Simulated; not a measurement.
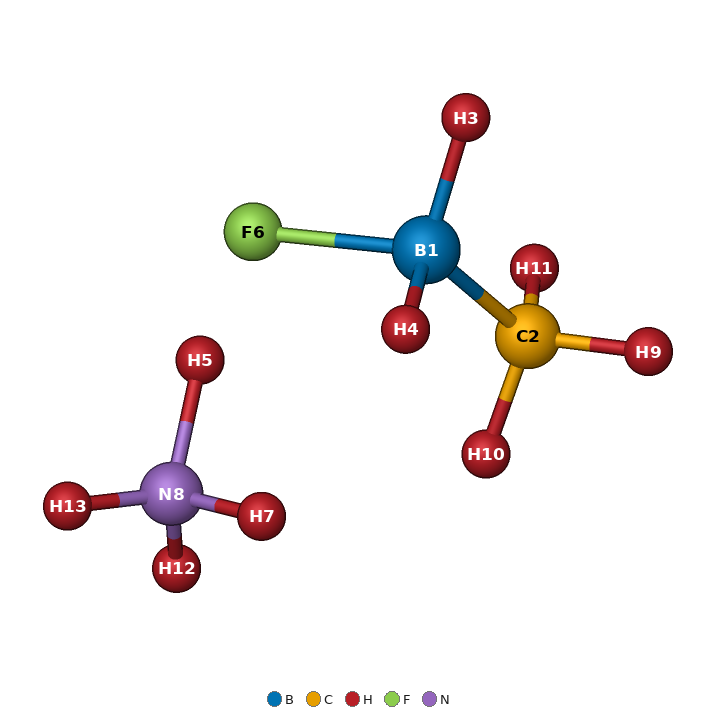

Sticks follow a distance rule. Harmonic vibrations computed with RKS PBE0-D4/def2-TZVP at a stationary point of the same level.

How many imaginary frequencies does it have?

Answer. A minimum: no imaginary frequency, and the lowest mode lies at 61 cm⁻¹.

List the wavenumbers.

Answer. 33 modes: 61, 106, 149, 223, 312, 421, 466, 484, 614, 652, 789, 937, 951, 1050, 1064, 1202, 1225, 1318, 1403, 1459, 1470, 1525, 1574, 1670, 1723, 2318, 2522, 2994, 3064, 3097, 3460, 3584, 3632 cm⁻¹.

Run time: the PBE0-D4/def2-TZVP vibrational analysis behind this (13 atoms in its input) took 90 s of wall time on 4 threads of Arm Neoverse V2. The host was shared with other jobs. The program was a development build.
